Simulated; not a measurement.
## Run report: GePH$_{7}$O$_{4}$, molecular dynamics (part 1 of 5)

The run: molecular dynamics of GePH$_{7}$O$_{4}$. Method and program: RKS PBE/def2-SVP.

It belongs to a series of runs on one base structure; here: dynamics from the highest image of the converged band. Figures and captions count atoms from 1; the log counts them from 0 in places.

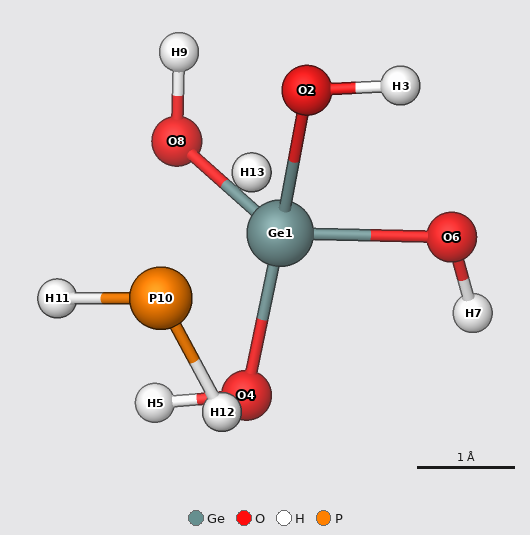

Figure 1. The structure as given in the input (ball-and-stick view, seen at a tilt; atoms are numbered from 1 in the order of the input). Sticks mark near contacts. Bond lengths as drawn: Ge–O 1.79 to 1.98 Å, H–O 0.98 Å and H–P 1.43 to 1.44 Å.

## The input
```yaml
crystal:
  periodic: [false, false, false]
  atoms:
    - { symbol: Ge, position_ang: [-0.014939, 0.115739, 0.06826] }
    - { symbol: O, position_ang: [-0.680179, 0.362572, 1.919666] }
    - { symbol: H, position_ang: [-1.490957, 0.915393, 1.85048] }
    - { symbol: O, position_ang: [0.968295, 0.448582, -1.409451] }
    - { symbol: H, position_ang: [1.76564, -0.116385, -1.40059] }
    - { symbol: O, position_ang: [-1.554601, 0.835251, -0.504478] }
    - { symbol: H, position_ang: [-1.479368, 0.981888, -1.468283] }
    - { symbol: O, position_ang: [0.202171, -1.649994, 0.24502] }
    - { symbol: H, position_ang: [-0.192337, -1.907597, 1.102039] }
    - { symbol: P, position_ang: [1.929382, 1.678842, 1.624396] }
    - { symbol: H, position_ang: [2.630801, 0.494664, 1.207738] }
    - { symbol: H, position_ang: [1.845149, 2.2504, 0.311546] }
    - { symbol: H, position_ang: [0.389644, 1.086145, 1.985058] }
basis:
  gaussian: { orbitals: def2-SVP }
hamiltonian:
  xc: pbe
md:
  timestep: 0.5
  n_steps: 200
  ensemble: nve
  temperature: 300.0
  initial_velocities: maxwell_boltzmann
  seed: 9327
```

Launch command:
```bash
dft run input.yaml --threads 4 --pin off --max-ram 5120MiB --backend cpu --events-out ev --progress --plain --runs-dir out
```

## What the program printed
```
Engine: dft, aarch64-unknown-linux-gnu
Functional definition: PBE
  parameter kappa = 0.804
  parameter beta = 0.06672455060314922
  exchange = pbe_x(kappa = kappa, mu = beta*pi^2/3)
  correlation = pbe_c(beta = beta)
1536 factors; their error is unknown
mean field evaluation 1: about -74053.9692 eV, gradient 1.0e2 eV
mean field evaluation 2: about -73975.5897 eV, gradient 2.2e2 eV
mean field evaluation 4: about -74070.5635 eV, gradient 2.4e1 eV
mean field evaluation 8: about -74072.1165 eV, gradient 3.5e-1 eV
mean field evaluation 16: about -74072.0521 eV, gradient 9.0e-4 eV
mean field -74072.05210550 eV, -2722.0977070370 hartree, gradient 3.6e-5 eV, S^2 0.000000; 0 other end points of the search recorded, 0 dependent functions left out
the calculation of the forces begins
reference -74072.05214104 eV, -2722.0977083431 hartree; 43, 43 occupied and 98, 98 virtual orbitals, 1536 factors
md step     0: t =     0.00 fs  T =   300.0 K  F+E_penalty+E_count = -74072.05210550 eV  E_kin = 0.426558 eV  conserved = -74071.62554751 eV  (32 SCF iters)
these checks for a lower state are left out or cut short: starts, cluster_reference, orbital_swaps, neighbouring_geometries, increment
1536 factors; their error is unknown
mean field -74072.04718314 eV, -2722.0975261436 hartree, gradient 2.0e-5 eV, S^2 0.000000; 0 other end points of the search recorded, 0 dependent functions left out
the calculation of the forces begins
reference -74072.04721875 eV, -2722.0975274523 hartree; 43, 43 occupied and 98, 98 virtual orbitals, 1536 factors
md step     1: t =     0.50 fs  T =   296.6 K  F+E_penalty+E_count = -74072.04718314 eV  E_kin = 0.421692 eV  conserved = -74071.62549076 eV  (30 SCF iters)
[... from here on the SCF iterations and repeated set-up lines of each step are left out, up to the last step ...]
md step     2: t =     1.00 fs  T =   286.8 K  F+E_penalty+E_count = -74072.03302239 eV  E_kin = 0.407743 eV  conserved = -74071.62527982 eV  (30 SCF iters)
md step     3: t =     1.50 fs  T =   272.9 K  F+E_penalty+E_count = -74072.01304870 eV  E_kin = 0.388056 eV  conserved = -74071.62499310 eV  (30 SCF iters)
md step     4: t =     2.00 fs  T =   258.2 K  F+E_penalty+E_count = -74071.99186223 eV  E_kin = 0.367139 eV  conserved = -74071.62472297 eV  (30 SCF iters)
md step     5: t =     2.50 fs  T =   245.6 K  F+E_penalty+E_count = -74071.97377164 eV  E_kin = 0.349224 eV  conserved = -74071.62454748 eV  (30 SCF iters)
md step     6: t =     3.00 fs  T =   237.1 K  F+E_penalty+E_count = -74071.96156633 eV  E_kin = 0.337058 eV  conserved = -74071.62450806 eV  (30 SCF iters)
md step     7: t =     3.50 fs  T =   233.0 K  F+E_penalty+E_count = -74071.95585740 eV  E_kin = 0.331256 eV  conserved = -74071.62460119 eV  (30 SCF iters)
md step     8: t =     4.00 fs  T =   232.3 K  F+E_penalty+E_count = -74071.95514423 eV  E_kin = 0.330366 eV  conserved = -74071.62477786 eV  (30 SCF iters)
md step     9: t =     4.50 fs  T =   233.2 K  F+E_penalty+E_count = -74071.95660098 eV  E_kin = 0.331644 eV  conserved = -74071.62495727 eV  (30 SCF iters)
md step    10: t =     5.00 fs  T =   233.7 K  F+E_penalty+E_count = -74071.95735430 eV  E_kin = 0.332298 eV  conserved = -74071.62505596 eV  (30 SCF iters)
md step    11: t =     5.50 fs  T =   232.6 K  F+E_penalty+E_count = -74071.95578052 eV  E_kin = 0.330753 eV  conserved = -74071.62502767 eV  (30 SCF iters)
md step    12: t =     6.00 fs  T =   230.2 K  F+E_penalty+E_count = -74071.95220714 eV  E_kin = 0.327312 eV  conserved = -74071.62489548 eV  (30 SCF iters)
md step    13: t =     6.50 fs  T =   227.7 K  F+E_penalty+E_count = -74071.94855615 eV  E_kin = 0.323809 eV  conserved = -74071.62474758 eV  (30 SCF iters)
md step    14: t =     7.00 fs  T =   226.7 K  F+E_penalty+E_count = -74071.94701465 eV  E_kin = 0.322327 eV  conserved = -74071.62468770 eV  (30 SCF iters)
md step    15: t =     7.50 fs  T =   227.7 K  F+E_penalty+E_count = -74071.94849308 eV  E_kin = 0.323727 eV  conserved = -74071.62476582 eV  (30 SCF iters)
md step    16: t =     8.00 fs  T =   229.9 K  F+E_penalty+E_count = -74071.95188976 eV  E_kin = 0.326945 eV  conserved = -74071.62494456 eV  (30 SCF iters)
md step    17: t =     8.50 fs  T =   231.8 K  F+E_penalty+E_count = -74071.95465735 eV  E_kin = 0.329529 eV  conserved = -74071.62512845 eV  (31 SCF iters)
md step    18: t =     9.00 fs  T =   231.4 K  F+E_penalty+E_count = -74071.95424326 eV  E_kin = 0.329013 eV  conserved = -74071.62522976 eV  (30 SCF iters)
md step    19: t =     9.50 fs  T =   228.0 K  F+E_penalty+E_count = -74071.94943648 eV  E_kin = 0.324221 eV  conserved = -74071.62521570 eV  (30 SCF iters)
md step    20: t =    10.00 fs  T =   222.1 K  F+E_penalty+E_count = -74071.94089911 eV  E_kin = 0.315791 eV  conserved = -74071.62510818 eV  (29 SCF iters)
md step    21: t =    10.50 fs  T =   215.1 K  F+E_penalty+E_count = -74071.93084227 eV  E_kin = 0.305890 eV  conserved = -74071.62495249 eV  (33 SCF iters)
md step    22: t =    11.00 fs  T =   209.2 K  F+E_penalty+E_count = -74071.92230193 eV  E_kin = 0.297518 eV  conserved = -74071.62478422 eV  (30 SCF iters)
md step    23: t =    11.50 fs  T =   206.7 K  F+E_penalty+E_count = -74071.91848426 eV  E_kin = 0.293857 eV  conserved = -74071.62462749 eV  (30 SCF iters)
md step    24: t =    12.00 fs  T =   209.4 K  F+E_penalty+E_count = -74071.92224967 eV  E_kin = 0.297729 eV  conserved = -74071.62452062 eV  (30 SCF iters)
md step    25: t =    12.50 fs  T =   218.7 K  F+E_penalty+E_count = -74071.93542923 eV  E_kin = 0.310898 eV  conserved = -74071.62453096 eV  (30 SCF iters)
md step    26: t =    13.00 fs  T =   234.3 K  F+E_penalty+E_count = -74071.95780657 eV  E_kin = 0.333084 eV  conserved = -74071.62472249 eV  (30 SCF iters)
md step    27: t =    13.50 fs  T =   254.0 K  F+E_penalty+E_count = -74071.98628680 eV  E_kin = 0.361209 eV  conserved = -74071.62507750 eV  (30 SCF iters)
md step    28: t =    14.00 fs  T =   274.2 K  F+E_penalty+E_count = -74072.01530032 eV  E_kin = 0.389837 eV  conserved = -74071.62546367 eV  (30 SCF iters)
md step    29: t =    14.50 fs  T =   290.6 K  F+E_penalty+E_count = -74072.03883512 eV  E_kin = 0.413130 eV  conserved = -74071.62570550 eV  (30 SCF iters)
md step    30: t =    15.00 fs  T =   300.5 K  F+E_penalty+E_count = -74072.05303225 eV  E_kin = 0.427323 eV  conserved = -74071.62570929 eV  (30 SCF iters)
md step    31: t =    15.50 fs  T =   303.9 K  F+E_penalty+E_count = -74072.05757521 eV  E_kin = 0.432053 eV  conserved = -74071.62552239 eV  (30 SCF iters)
md step    32: t =    16.00 fs  T =   302.2 K  F+E_penalty+E_count = -74072.05503441 eV  E_kin = 0.429757 eV  conserved = -74071.62527772 eV  (30 SCF iters)
md step    33: t =    16.50 fs  T =   298.1 K  F+E_penalty+E_count = -74072.04894425 eV  E_kin = 0.423858 eV  conserved = -74071.62508668 eV  (31 SCF iters)
md step    34: t =    17.00 fs  T =   293.4 K  F+E_penalty+E_count = -74072.04215639 eV  E_kin = 0.417182 eV  conserved = -74071.62497467 eV  (31 SCF iters)
md step    35: t =    17.50 fs  T =   289.4 K  F+E_penalty+E_count = -74072.03643349 eV  E_kin = 0.411537 eV  conserved = -74071.62489616 eV  (31 SCF iters)
md step    36: t =    18.00 fs  T =   287.2 K  F+E_penalty+E_count = -74072.03308427 eV  E_kin = 0.408287 eV  conserved = -74071.62479684 eV  (31 SCF iters)
md step    37: t =    18.50 fs  T =   287.7 K  F+E_penalty+E_count = -74072.03374352 eV  E_kin = 0.409080 eV  conserved = -74071.62466335 eV  (31 SCF iters)
md step    38: t =    19.00 fs  T =   292.6 K  F+E_penalty+E_count = -74072.04055570 eV  E_kin = 0.416024 eV  conserved = -74071.62453215 eV  (31 SCF iters)
md step    39: t =    19.50 fs  T =   303.2 K  F+E_penalty+E_count = -74072.05561144 eV  E_kin = 0.431145 eV  conserved = -74071.62446667 eV  (31 SCF iters)
md step    40: t =    20.00 fs  T =   320.3 K  F+E_penalty+E_count = -74072.07995580 eV  E_kin = 0.455426 eV  conserved = -74071.62452940 eV  (31 SCF iters)
md step    41: t =    20.50 fs  T =   343.1 K  F+E_penalty+E_count = -74072.11261549 eV  E_kin = 0.487857 eV  conserved = -74071.62475868 eV  (31 SCF iters)
md step    42: t =    21.00 fs  T =   369.2 K  F+E_penalty+E_count = -74072.15002994 eV  E_kin = 0.524880 eV  conserved = -74071.62515012 eV  (31 SCF iters)
md step    43: t =    21.50 fs  T =   394.2 K  F+E_penalty+E_count = -74072.18619121 eV  E_kin = 0.560552 eV  conserved = -74071.62563878 eV  (33 SCF iters)
md step    44: t =    22.00 fs  T =   413.3 K  F+E_penalty+E_count = -74072.21375963 eV  E_kin = 0.587674 eV  conserved = -74071.62608533 eV  (31 SCF iters)
md step    45: t =    22.50 fs  T =   422.0 K  F+E_penalty+E_count = -74072.22631017 eV  E_kin = 0.600022 eV  conserved = -74071.62628815 eV  (31 SCF iters)
md step    46: t =    23.00 fs  T =   418.7 K  F+E_penalty+E_count = -74072.22142791 eV  E_kin = 0.595372 eV  conserved = -74071.62605591 eV  (31 SCF iters)
md step    47: t =    23.50 fs  T =   406.6 K  F+E_penalty+E_count = -74072.20344850 eV  E_kin = 0.578093 eV  conserved = -74071.62535504 eV  (31 SCF iters)
md step    48: t =    24.00 fs  T =   393.3 K  F+E_penalty+E_count = -74072.18365301 eV  E_kin = 0.559206 eV  conserved = -74071.62444716 eV  (31 SCF iters)
md step    49: t =    24.50 fs  T =   388.4 K  F+E_penalty+E_count = -74072.17610587 eV  E_kin = 0.552284 eV  conserved = -74071.62382200 eV  (30 SCF iters)
md step    50: t =    25.00 fs  T =   398.4 K  F+E_penalty+E_count = -74072.19033476 eV  E_kin = 0.566471 eV  conserved = -74071.62386330 eV  (31 SCF iters)
md step    51: t =    25.50 fs  T =   422.8 K  F+E_penalty+E_count = -74072.22572346 eV  E_kin = 0.601197 eV  conserved = -74071.62452686 eV  (31 SCF iters)
md step    52: t =    26.00 fs  T =   454.8 K  F+E_penalty+E_count = -74072.27212727 eV  E_kin = 0.646732 eV  conserved = -74071.62539536 eV  (31 SCF iters)
md step    53: t =    26.50 fs  T =   485.3 K  F+E_penalty+E_count = -74072.31599653 eV  E_kin = 0.689969 eV  conserved = -74071.62602705 eV  (31 SCF iters)
md step    54: t =    27.00 fs  T =   507.0 K  F+E_penalty+E_count = -74072.34708120 eV  E_kin = 0.720861 eV  conserved = -74071.62621990 eV  (31 SCF iters)
md step    55: t =    27.50 fs  T =   517.5 K  F+E_penalty+E_count = -74072.36176377 eV  E_kin = 0.735744 eV  conserved = -74071.62601975 eV  (31 SCF iters)
md step    56: t =    28.00 fs  T =   518.4 K  F+E_penalty+E_count = -74072.36263899 eV  E_kin = 0.737046 eV  conserved = -74071.62559300 eV  (31 SCF iters)
md step    57: t =    28.50 fs  T =   514.1 K  F+E_penalty+E_count = -74072.35607945 eV  E_kin = 0.730966 eV  conserved = -74071.62511388 eV  (31 SCF iters)
md step    58: t =    29.00 fs  T =   509.8 K  F+E_penalty+E_count = -74072.34950613 eV  E_kin = 0.724794 eV  conserved = -74071.62471251 eV  (31 SCF iters)
md step    59: t =    29.50 fs  T =   509.7 K  F+E_penalty+E_count = -74072.34924776 eV  E_kin = 0.724780 eV  conserved = -74071.62446793 eV  (31 SCF iters)
md step    60: t =    30.00 fs  T =   516.8 K  F+E_penalty+E_count = -74072.35919525 eV  E_kin = 0.734778 eV  conserved = -74071.62441701 eV  (31 SCF iters)
md step    61: t =    30.50 fs  T =   531.4 K  F+E_penalty+E_count = -74072.38016694 eV  E_kin = 0.755603 eV  conserved = -74071.62456384 eV  (32 SCF iters)
md step    62: t =    31.00 fs  T =   552.1 K  F+E_penalty+E_count = -74072.40985687 eV  E_kin = 0.784973 eV  conserved = -74071.62488420 eV  (31 SCF iters)
md step    63: t =    31.50 fs  T =   575.3 K  F+E_penalty+E_count = -74072.44329927 eV  E_kin = 0.817977 eV  conserved = -74071.62532209 eV  (31 SCF iters)
md step    64: t =    32.00 fs  T =   596.5 K  F+E_penalty+E_count = -74072.47387608 eV  E_kin = 0.848096 eV  conserved = -74071.62578044 eV  (31 SCF iters)
md step    65: t =    32.50 fs  T =   611.1 K  F+E_penalty+E_count = -74072.49497051 eV  E_kin = 0.868860 eV  conserved = -74071.62611064 eV  (33 SCF iters)
md step    66: t =    33.00 fs  T =   616.2 K  F+E_penalty+E_count = -74072.50233998 eV  E_kin = 0.876213 eV  conserved = -74071.62612727 eV  (31 SCF iters)
md step    67: t =    33.50 fs  T =   612.7 K  F+E_penalty+E_count = -74072.49684359 eV  E_kin = 0.871140 eV  conserved = -74071.62570333 eV  (31 SCF iters)
md step    68: t =    34.00 fs  T =   605.6 K  F+E_penalty+E_count = -74072.48599193 eV  E_kin = 0.861034 eV  conserved = -74071.62495771 eV  (31 SCF iters)
md step    69: t =    34.50 fs  T =   603.0 K  F+E_penalty+E_count = -74072.48167609 eV  E_kin = 0.857321 eV  conserved = -74071.62435459 eV  (31 SCF iters)
md step    70: t =    35.00 fs  T =   610.9 K  F+E_penalty+E_count = -74072.49307266 eV  E_kin = 0.868657 eV  conserved = -74071.62441613 eV  (31 SCF iters)
md step    71: t =    35.50 fs  T =   628.7 K  F+E_penalty+E_count = -74072.51915428 eV  E_kin = 0.893971 eV  conserved = -74071.62518332 eV  (31 SCF iters)
md step    72: t =    36.00 fs  T =   648.5 K  F+E_penalty+E_count = -74072.54824238 eV  E_kin = 0.922130 eV  conserved = -74071.62611203 eV  (31 SCF iters)
md step    73: t =    36.50 fs  T =   660.6 K  F+E_penalty+E_count = -74072.56592935 eV  E_kin = 0.939338 eV  conserved = -74071.62659107 eV  (31 SCF iters)
md step    74: t =    37.00 fs  T =   659.5 K  F+E_penalty+E_count = -74072.56420192 eV  E_kin = 0.937783 eV  conserved = -74071.62641924 eV  (31 SCF iters)
md step    75: t =    37.50 fs  T =   646.4 K  F+E_penalty+E_count = -74072.54484665 eV  E_kin = 0.919052 eV  conserved = -74071.62579477 eV  (31 SCF iters)
md step    76: t =    38.00 fs  T =   627.2 K  F+E_penalty+E_count = -74072.51685084 eV  E_kin = 0.891804 eV  conserved = -74071.62504647 eV  (31 SCF iters)
md step    77: t =    38.50 fs  T =   609.8 K  F+E_penalty+E_count = -74072.49150893 eV  E_kin = 0.867075 eV  conserved = -74071.62443357 eV  (30 SCF iters)
md step    78: t =    39.00 fs  T =   600.8 K  F+E_penalty+E_count = -74072.47831497 eV  E_kin = 0.854225 eV  conserved = -74071.62409019 eV  (31 SCF iters)
md step    79: t =    39.50 fs  T =   603.9 K  F+E_penalty+E_count = -74072.48269948 eV  E_kin = 0.858654 eV  conserved = -74071.62404535 eV  (31 SCF iters)
md step    80: t =    40.00 fs  T =   619.7 K  F+E_penalty+E_count = -74072.50543707 eV  E_kin = 0.881177 eV  conserved = -74071.62426013 eV  (31 SCF iters)
md step    81: t =    40.50 fs  T =   646.0 K  F+E_penalty+E_count = -74072.54318908 eV  E_kin = 0.918527 eV  conserved = -74071.62466248 eV  (31 SCF iters)
md step    82: t =    41.00 fs  T =   678.3 K  F+E_penalty+E_count = -74072.58964833 eV  E_kin = 0.964476 eV  conserved = -74071.62517248 eV  (31 SCF iters)
md step    83: t =    41.50 fs  T =   711.2 K  F+E_penalty+E_count = -74072.63688206 eV  E_kin = 1.011173 eV  conserved = -74071.62570879 eV  (31 SCF iters)
md step    84: t =    42.00 fs  T =   738.9 K  F+E_penalty+E_count = -74072.67675681 eV  E_kin = 1.050593 eV  conserved = -74071.62616403 eV  (31 SCF iters)
md step    85: t =    42.50 fs  T =   757.0 K  F+E_penalty+E_count = -74072.70277315 eV  E_kin = 1.076407 eV  conserved = -74071.62636586 eV  (31 SCF iters)
md step    86: t =    43.00 fs  T =   764.2 K  F+E_penalty+E_count = -74072.71273692 eV  E_kin = 1.086623 eV  conserved = -74071.62611398 eV  (31 SCF iters)
md step    87: t =    43.50 fs  T =   763.9 K  F+E_penalty+E_count = -74072.71149037 eV  E_kin = 1.086101 eV  conserved = -74071.62538896 eV  (34 SCF iters)
md step    88: t =    44.00 fs  T =   763.8 K  F+E_penalty+E_count = -74072.71064886 eV  E_kin = 1.086064 eV  conserved = -74071.62458451 eV  (31 SCF iters)
md step    89: t =    44.50 fs  T =   772.3 K  F+E_penalty+E_count = -74072.72242808 eV  E_kin = 1.098095 eV  conserved = -74071.62433298 eV  (31 SCF iters)
md step    90: t =    45.00 fs  T =   791.7 K  F+E_penalty+E_count = -74072.75051645 eV  E_kin = 1.125643 eV  conserved = -74071.62487354 eV  (31 SCF iters)
md step    91: t =    45.50 fs  T =   816.6 K  F+E_penalty+E_count = -74072.78678334 eV  E_kin = 1.161037 eV  conserved = -74071.62574587 eV  (31 SCF iters)
md step    92: t =    46.00 fs  T =   838.1 K  F+E_penalty+E_count = -74072.81788762 eV  E_kin = 1.191603 eV  conserved = -74071.62628454 eV  (31 SCF iters)
md step    93: t =    46.50 fs  T =   850.2 K  F+E_penalty+E_count = -74072.83504576 eV  E_kin = 1.208823 eV  conserved = -74071.62622312 eV  (31 SCF iters)
md step    94: t =    47.00 fs  T =   852.8 K  F+E_penalty+E_count = -74072.83837346 eV  E_kin = 1.212628 eV  conserved = -74071.62574528 eV  (30 SCF iters)
md step    95: t =    47.50 fs  T =   850.6 K  F+E_penalty+E_count = -74072.83456954 eV  E_kin = 1.209387 eV  conserved = -74071.62518271 eV  (31 SCF iters)
md step    96: t =    48.00 fs  T =   849.1 K  F+E_penalty+E_count = -74072.83204044 eV  E_kin = 1.207265 eV  conserved = -74071.62477526 eV  (31 SCF iters)
md step    97: t =    48.50 fs  T =   852.7 K  F+E_penalty+E_count = -74072.83710429 eV  E_kin = 1.212491 eV  conserved = -74071.62461326 eV  (31 SCF iters)
md step    98: t =    49.00 fs  T =   863.5 K  F+E_penalty+E_count = -74072.85238736 eV  E_kin = 1.227707 eV  conserved = -74071.62468021 eV  (31 SCF iters)
md step    99: t =    49.50 fs  T =   880.5 K  F+E_penalty+E_count = -74072.87692019 eV  E_kin = 1.252004 eV  conserved = -74071.62491573 eV  (30 SCF iters)
md step   100: t =    50.00 fs  T =   901.5 K  F+E_penalty+E_count = -74072.90701795 eV  E_kin = 1.281756 eV  conserved = -74071.62526192 eV  (31 SCF iters)
md step   101: t =    50.50 fs  T =   922.4 K  F+E_penalty+E_count = -74072.93723394 eV  E_kin = 1.311558 eV  conserved = -74071.62567559 eV  (31 SCF iters)
md step   102: t =    51.00 fs  T =   939.0 K  F+E_penalty+E_count = -74072.96120564 eV  E_kin = 1.335118 eV  conserved = -74071.62608777 eV  (31 SCF iters)
md step   103: t =    51.50 fs  T =   947.1 K  F+E_penalty+E_count = -74072.97295981 eV  E_kin = 1.346627 eV  conserved = -74071.62633237 eV  (31 SCF iters)
md step   104: t =    52.00 fs  T =   944.9 K  F+E_penalty+E_count = -74072.96959442 eV  E_kin = 1.343446 eV  conserved = -74071.62614833 eV  (30 SCF iters)
md step   105: t =    52.50 fs  T =   935.1 K  F+E_penalty+E_count = -74072.95501770 eV  E_kin = 1.329618 eV  conserved = -74071.62539964 eV  (31 SCF iters)
md step   106: t =    53.00 fs  T =   926.2 K  F+E_penalty+E_count = -74072.94137784 eV  E_kin = 1.316960 eV  conserved = -74071.62441818 eV  (30 SCF iters)
md step   107: t =    53.50 fs  T =   928.1 K  F+E_penalty+E_count = -74072.94363557 eV  E_kin = 1.319685 eV  conserved = -74071.62395084 eV  (30 SCF iters)
md step   108: t =    54.00 fs  T =   945.4 K  F+E_penalty+E_count = -74072.96868545 eV  E_kin = 1.344240 eV  conserved = -74071.62444562 eV  (31 SCF iters)
md step   109: t =    54.50 fs  T =   973.1 K  F+E_penalty+E_count = -74073.00908459 eV  E_kin = 1.383576 eV  conserved = -74071.62550905 eV  (30 SCF iters)
md step   110: t =    55.00 fs  T =  1000.3 K  F+E_penalty+E_count = -74073.04866354 eV  E_kin = 1.422314 eV  conserved = -74071.62634959 eV  (32 SCF iters)
```

Run time: the PBE/def2-SVP dynamics run behind this (13 atoms in its input) took 6.4 min of wall time on 4 threads of Arm Neoverse V1, with a peak memory of 0.22 GiB. The host was shared with other jobs. The program was a development build.
